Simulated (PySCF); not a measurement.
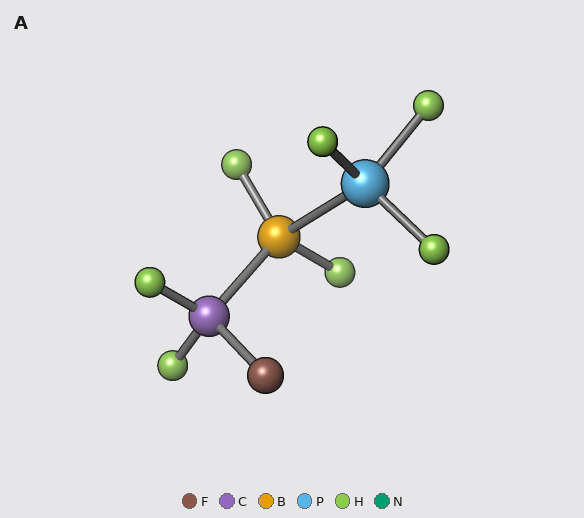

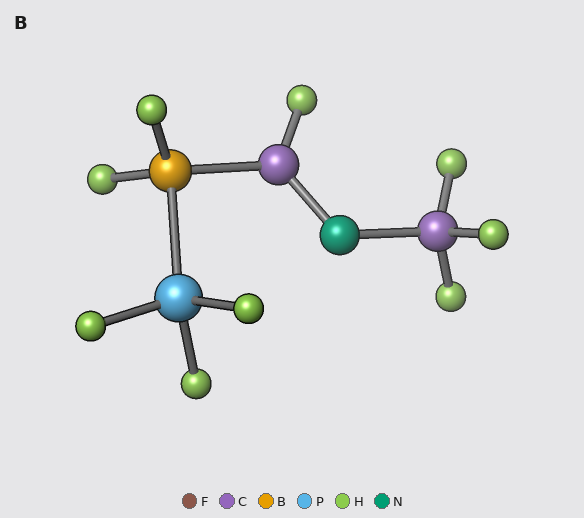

Two related species, optimised with PBE0-D3(BJ)/def2-SVP; properties computed with PySCF 2.14.0. Both: charge 0, singlet.

Identify both.

A is CH7BFP (FC[BH2-][PH3+]), B is C2H9BNP (C/N=C/[BH2-][PH3+]).

Compare them. With PBE0/6-31G: dipole moment (D), HOMO–LUMO gap (eV), HOMO energy (Kohn–Sham orbital) (eV), shielding of P (ppm), Hirshfeld charge of P (e), IAO charge of P (e). With PBE0-D3(BJ)/def2-SVP: mean P–B length (Å), mean P–H length (Å).

| quantity | A | B |
| --- | --- | --- |
| dipole moment (D) | 3.86 | 2.72 |
| HOMO–LUMO gap (eV) | 8.62 | 7.12 |
| HOMO energy (Kohn–Sham orbital) (eV) | −7.72 | −6.45 |
| shielding of P (ppm) | 550.6 | 549.2 |
| Hirshfeld charge of P (e) | 0.31 | 0.30 |
| IAO charge of P (e) | 0.45 | 0.47 |
| mean P–B length (Å) | 1.943 | 1.951 |
| mean P–H length (Å) | 1.415 | 1.414 |

Each is one conformer, and no frequency run is at hand to confirm it as a minimum.

Wall-clock times with 11 to 14 atoms in the input: PBE0/6-31G NMR shielding (2 runs), 3.8 to 6.5 s each; PBE0-D3(BJ)/def2-SVP geometry optimisation (2 runs), 43 to 44 s each. They ran on one thread of Arm Neoverse V1 or Arm Neoverse V2. Each time covers all that its run computed. The hosts were shared, so the times are rough.
